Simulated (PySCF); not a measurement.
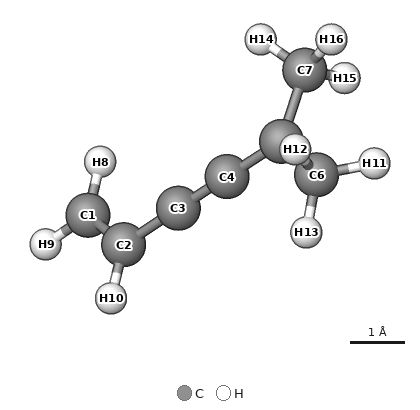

Fig. 1: The structure (ball-and-stick view, seen at a tilt; atoms are numbered from 1 in the order of the input).

# What a change does: NMR shielding calculation on C7H9

System: C7H9, charge +1, SMILES C=CC#C[C+](C)C.
Method of run A: GIAO PBE0/pcSseg-1 NMR shielding, non-relativistic, gas phase (PySCF 2.14.0).

The geometry comes from this level: GFN2-xTB. Text and figures count atoms from 1; the logs count them from 0 in places.

**Input file, run A**
```
{"job": {"kind": "nmr", "xc": "PBE0", "basis": "pcSseg-1"}, "charge": 1, "multiplicity": 1}
C      3.545252     0.444389     0.250441
C      2.644169     0.057830    -0.670178
C      1.280501     0.104877    -0.427665
C      0.072690     0.136017    -0.219884
C     -1.270165     0.165475     0.015655
C     -2.206994    -0.217602    -1.039588
C     -1.768745     0.577824     1.329310
H      3.246102     0.813536     1.219031
H      4.602475     0.399171     0.047748
H      2.949869    -0.308741    -1.642653
H     -3.055178    -0.766935    -0.629176
H     -2.630234     0.698769    -1.467963
H     -1.734141    -0.772086    -1.846736
H     -1.118178     1.308771     1.807565
H     -1.770348    -0.301940     1.983858
H     -2.794673     0.937071     1.278824
```

The first line tells a small driver script what to run in PySCF; the rest is the geometry in Å.

Command:
```bash
OMP_NUM_THREADS=1 python <driver script> task.json out
```

Hardware: 1 CPU thread, shared host.

**Output (run A)**
```
coarse grid: 13184 points
cycle   1  E = -271.3497384799  dE =  1.175e+00  |g| = 3.651e-01  |ddm| = 3.803e+00
cycle   2  E = -271.3181027728  dE =  3.164e-02  |g| = 5.067e-01  |ddm| = 8.591e-01
cycle   3  E = -271.3756186808  dE = -5.752e-02  |g| = 1.579e-01  |ddm| = 4.953e-01
cycle   4  E = -271.3823523786  dE = -6.734e-03  |g| = 5.458e-02  |ddm| = 1.577e-01
cycle   5  E = -271.3830294224  dE = -6.770e-04  |g| = 2.033e-02  |ddm| = 4.776e-02
cycle   6  E = -271.3831285173  dE = -9.909e-05  |g| = 4.024e-03  |ddm| = 1.846e-02
cycle   7  E = -271.3831320638  dE = -3.546e-06  |g| = 1.923e-03  |ddm| = 4.469e-03
final grid: 126808 points
cycle   8  E = -271.4258761018  dE = -3.104e-05  |g| = 6.602e-03  |ddm| = 7.786e-02
cycle   9  E = -271.4258745412  dE =  1.561e-06  |g| = 7.033e-03  |ddm| = 1.347e-02
cycle  10  E = -271.4258872052  dE = -1.266e-05  |g| = 1.804e-03  |ddm| = 7.176e-03
cycle  11  E = -271.4258881277  dE = -9.225e-07  |g| = 3.358e-04  |ddm| = 1.634e-03
cycle  12  E = -271.4258881497  dE = -2.198e-08  |g| = 1.980e-04  |ddm| = 3.825e-04
cycle  13  E = -271.4258881595  dE = -9.806e-09  |g| = 4.195e-05  |ddm| = 1.643e-04
cycle  14  E = -271.4258881599  dE = -4.469e-10  |g| = 1.062e-05  |ddm| = 5.157e-05
converged SCF energy = -271.4258881599

GIAO shielding tensors (ppm)
atom      isotropic    diamagn.    paramagn.     s11        s22        s33       span
  0 C        0.047     256.121    -256.074   -119.887    -45.819    165.846    285.733
  1 C       61.061     264.075    -203.013    -42.917     59.617    166.484    209.401
  2 C      -24.990     257.861    -282.851    -60.103    -31.808     16.941     77.044
  3 C       61.675     254.475    -192.800     -2.155      5.763    181.417    183.572
  4 C      -64.094     267.379    -331.473   -226.234   -125.749    159.701    385.935
  5 C      142.331     248.753    -106.422    101.856    151.506    173.633     71.777
  6 C      143.183     249.533    -106.350    103.585    151.865    174.100     70.516
  7 H       23.523      31.313      -7.791     18.471     24.212     27.885      9.413
  8 H       23.307      26.351      -3.043     19.354     24.015     26.553      7.198
  9 H       23.931      29.810      -5.879     21.675     24.075     26.043      4.367
 10 H       27.890      27.620       0.270     24.687     27.346     31.638      6.952
 11 H       28.240      26.705       1.534     25.233     26.185     33.301      8.068
 12 H       28.074      29.618      -1.544     24.165     27.577     32.482      8.316
 13 H       28.079      29.737      -1.659     24.297     27.438     32.500      8.204
 14 H       28.337      28.195       0.143     25.178     26.275     33.559      8.382
 15 H       27.920      28.090      -0.169     24.635     27.831     31.295      6.660
```

For run B the input was changed thus:
```diff
+"pop": true
+"scf": {"aux": "def2-universal-jkfit"}
```

Predict how the results change.

The total energy of run B is 0.01 kcal/mol lower, which measures the change of settings and not a stability. No shielding changes by as much as 0.05 ppm. The SCF takes 11 iterations against 14.

**Output (run B)**
```
final grid: 126808 points
cycle   1  E = -271.3930112855  dE =  1.176e+00  |g| = 3.614e-01  |ddm| = 3.796e+00
cycle   2  E = -271.3616454892  dE =  3.137e-02  |g| = 5.026e-01  |ddm| = 8.629e-01
cycle   3  E = -271.4185197524  dE = -5.687e-02  |g| = 1.564e-01  |ddm| = 4.967e-01
cycle   4  E = -271.4251323069  dE = -6.613e-03  |g| = 5.432e-02  |ddm| = 1.569e-01
cycle   5  E = -271.4258067525  dE = -6.744e-04  |g| = 2.010e-02  |ddm| = 4.787e-02
cycle   6  E = -271.4259040220  dE = -9.727e-05  |g| = 3.936e-03  |ddm| = 1.838e-02
cycle   7  E = -271.4259074210  dE = -3.399e-06  |g| = 1.915e-03  |ddm| = 4.450e-03
cycle   8  E = -271.4259084038  dE = -9.828e-07  |g| = 3.246e-04  |ddm| = 1.746e-03
cycle   9  E = -271.4259084353  dE = -3.149e-08  |g| = 1.530e-04  |ddm| = 5.880e-04
cycle  10  E = -271.4259084432  dE = -7.938e-09  |g| = 3.824e-05  |ddm| = 2.160e-04
cycle  11  E = -271.4259084436  dE = -4.093e-10  |g| = 1.823e-05  |ddm| = 5.900e-05
converged SCF energy = -271.4259084436

GIAO shielding tensors (ppm)
atom      isotropic    diamagn.    paramagn.     s11        s22        s33       span
  0 C        0.048     256.121    -256.073   -119.885    -45.816    165.845    285.730
  1 C       61.063     264.075    -203.012    -42.916     59.618    166.485    209.401
  2 C      -24.995     257.860    -282.855    -60.106    -31.814     16.935     77.040
  3 C       61.672     254.474    -192.802     -2.159      5.760    181.415    183.574
  4 C      -64.092     267.379    -331.471   -226.228   -125.748    159.701    385.929
  5 C      142.329     248.753    -106.424    101.854    151.502    173.631     71.778
  6 C      143.181     249.533    -106.352    103.583    151.861    174.099     70.516
  7 H       23.523      31.313      -7.791     18.472     24.212     27.885      9.413
  8 H       23.308      26.351      -3.043     19.355     24.015     26.553      7.198
  9 H       23.931      29.810      -5.879     21.675     24.076     26.043      4.368
 10 H       27.890      27.621       0.270     24.687     27.346     31.638      6.952
 11 H       28.240      26.706       1.534     25.233     26.186     33.300      8.067
 12 H       28.074      29.618      -1.544     24.165     27.577     32.481      8.316
 13 H       28.078      29.737      -1.659     24.297     27.438     32.500      8.204
 14 H       28.337      28.195       0.143     25.178     26.275     33.559      8.381
 15 H       27.920      28.090      -0.169     24.635     27.831     31.295      6.660
```

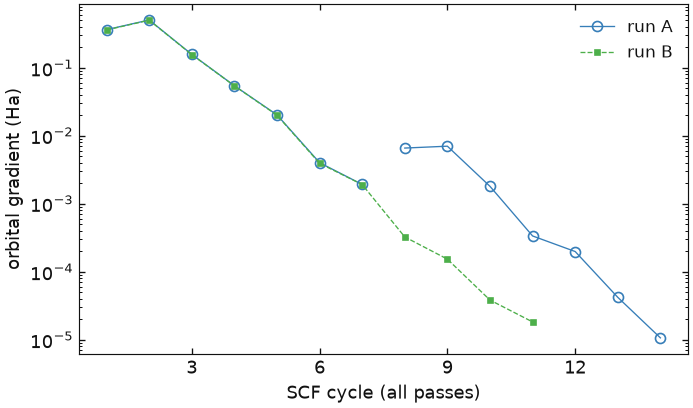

Fig. 2: Convergence of the two runs: orbital gradient against the SCF cycle. A break in a curve parts two SCF passes (coarse and final grid). Run A takes 14 cycles in all, and run B takes 11.

**The two runs side by side**

```tsv
quantity	run A	run B
outcome	converged	converged
total energy (hartree)	−271.425888	−271.425908
HOMO (eV)	−12.74	−12.74
LUMO (eV)	−8.45	−8.45
shielding of C1 (ppm)	0.0	0.0
shielding of C2 (ppm)	61.1	61.1
shielding of C3 (ppm)	−25.0	−25.0
shielding of C4 (ppm)	61.7	61.7
shielding of C5 (ppm)	−64.1	−64.1
shielding of C6 (ppm)	142.3	142.3
shielding of C7 (ppm)	143.2	143.2
SCF iterations	14	11
basis functions	164	164
wall time (shared host)	41 s	32 s
```

Hardware for the timed runs behind this: one thread of Arm Neoverse N1. The machines were shared with other jobs.
